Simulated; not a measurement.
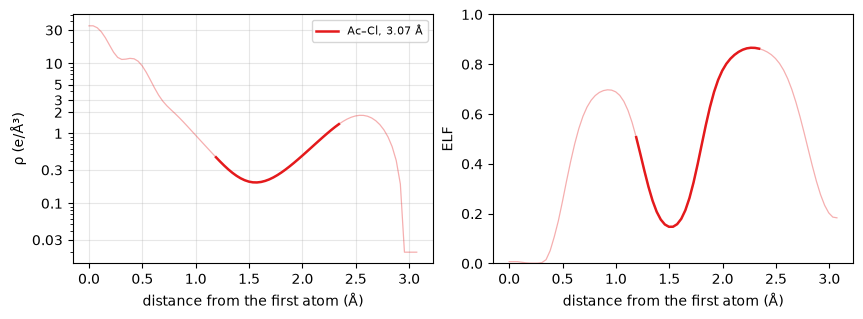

AcCl. Valence pseudo-density and electron localisation function along straight lines between neighbouring atoms. Thin, pale parts lie inside the atomic spheres.

Space group R-3m; started from the LaCl prototype, which need not be the ambient phase; changed on purpose from its base cell (volume × 1.040).

Level of theory: DFT PBE, scalar-relativistic, plane waves, PAW.

Core electrons are frozen (PAW), and the valence fields are smoothed inside the atomic spheres.

> What can be read from the curves?

Ac–Cl (3.07 Å): ρ at the midpoint is about 0.2 e/Å³; the ELF peaks at about 0.85 in the valence shell of Cl, 0.8 Å from its nucleus, and drops to about 0.15 between the two atoms (no shared electron pair shows on this line).
